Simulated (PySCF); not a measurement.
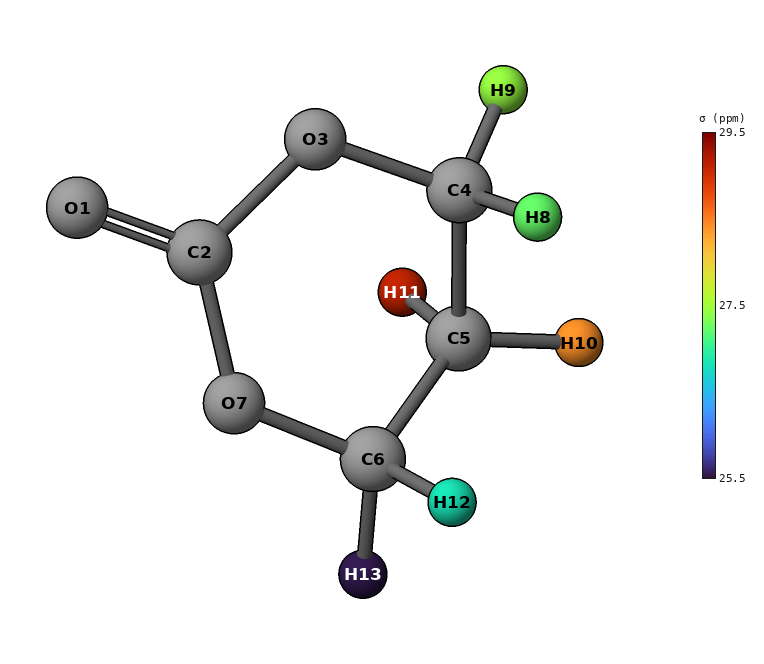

Atoms are coloured by their isotropic NMR shieldings (H only, the others grey). Geometry: a frame of a GFN2-xTB molecular-dynamics simulation, not a minimum. Method: GIAO PBE0/pcSseg-1 NMR shielding, non-relativistic, gas phase (PySCF 2.14.0).

### Which H atom is the most shielded (lowest chemical shift)?

H11 (29.10 ppm).

### Which H atom is the least shielded (highest chemical shift)?

H13 (25.56 ppm).

### How wide is the range of H shifts?

3.54 ppm.

List the isotropic NMR shieldings of the H atoms.

```json
{"atom": "H8", "σ (ppm)": "27.22"}
{"atom": "H9", "σ (ppm)": "27.44"}
{"atom": "H10", "σ (ppm)": "28.40"}
{"atom": "H11", "σ (ppm)": "29.10"}
{"atom": "H12", "σ (ppm)": "26.83"}
{"atom": "H13", "σ (ppm)": "25.56"}
```

Cost: the PBE0/pcSseg-1 NMR shielding run behind this (13 atoms in its input) took 40 s of wall time on one thread (processor not recorded).
